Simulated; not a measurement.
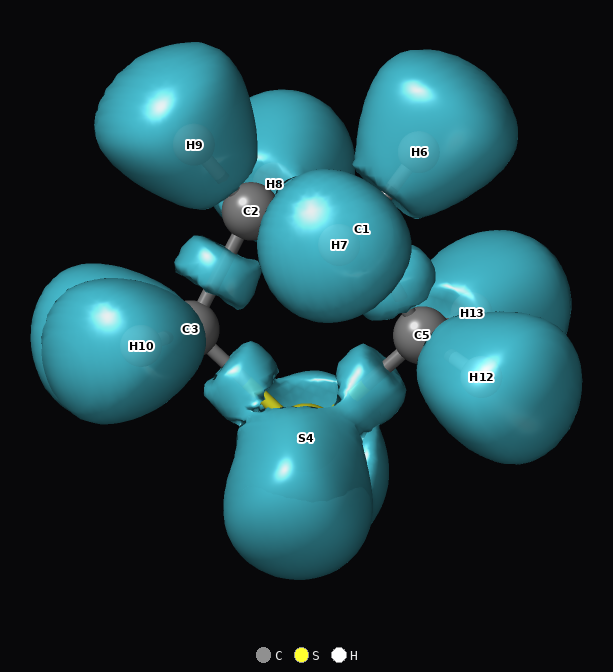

Figure 1: C₄H₈S (SMILES C1CCSC1). Isosurface of the electron localisation function at 0.75 (cyan), seen at a tilt. Core shells and regions of very low density are left out.

Geometry: PBE0-D4/def2-TZVP.

Theory: RKS PBE0-D4/def2-TZVPP.

```
atom    x (Å)    y (Å)    z (Å)
   C  -0.3828   0.8192   0.5124
   C   0.1182  -0.5740   0.8583
   C   1.0703  -0.9750  -0.2570
   S   0.3469  -0.3212  -1.7966
   C  -0.8400   0.7616  -0.9362
   H  -1.1931   1.1437   1.1708
   H   0.4355   1.5392   0.6119
   H  -0.7254  -1.2704   0.8905
   H   0.6135  -0.6065   1.8325
   H   2.0598  -0.5371  -0.1087
   H   1.1810  -2.0562  -0.3453
   H  -0.8416   1.7413  -1.4148
   H  -1.8423   0.3353  -1.0178
```

Q: Describe the localisation domains.

A: The ELF exceeds this value in three regions between bonded C–C atoms (shared pairs), eight regions around hydrogen nuclei and one region on S in which the atom's valence shell and bonds are merged. Along the contacts the grid gives the following. C–C (1.52 Å): the ELF peaks at about 0.95 between the atoms; localised, covalent bonding. C–S (1.82 Å): the ELF peaks at about 0.90 between the atoms, as expected for localised, covalent bonding.

Timing: the PBE0-D4/def2-TZVPP single point behind this (13 atoms in its input) took 3.5 s of wall time on 4 threads of Arm Neoverse V2. Command: `dft run in.yaml --threads 4 --pin off --events-out ev --progress --plain --max-ram 10444MiB`. The host was shared with other jobs. The program was a development build.
